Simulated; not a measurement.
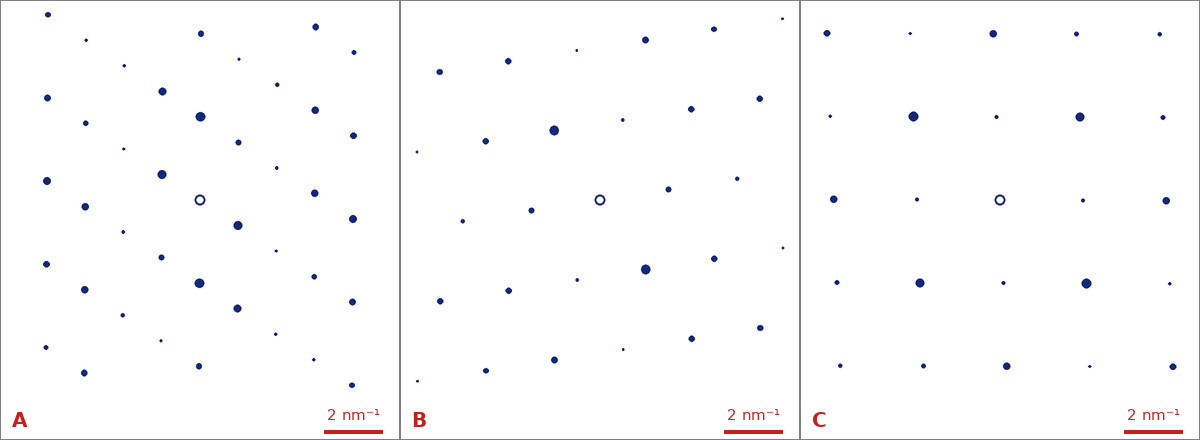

Simulated selected-area electron diffraction patterns (300 kV, kinematic approximation, thin crystal, B = 0.5 Å² for all atoms).

All three come from AcSe2, space group P-3m1 (No. 164), a = 4.76 Å, c = 6.23 Å (hexagonal axes). Structure: coordinates from a relaxation at fixed volume with DFT PBE, scalar-relativistic, plane waves, PAW; the starting structure was generated, so it need not be a known form of this composition.

```
atom  site  symmetry       x       y       z
  Ac    1a      -3m.  0.0000  0.0000  0.0000
  Se    2d       3m.  0.3333  0.6667  0.2389
```

**Assign the zone axes [100], [101], [211] to A, B and C.**

A is [100]: rectangular net of 0 0 1 at d = 6.23 Å and 0 1 0 at d = 4.12 Å, at 90.0°. B is [101]: centred rectangular net of 0 1 0 at d = 4.12 Å and 1 0 -1 at d = 3.43 Å, at 65.4°. C is [211]: centred rectangular net of 0 1 -1 (weak) at d = 3.43 Å and -1 1 1 (weak) at d = 3.43 Å, at 87.5°.

The PBE fixed-volume relaxation behind this (3 atoms in its input) took 47 s (wall time) on 2 threads (processor not recorded). The program was a development build.
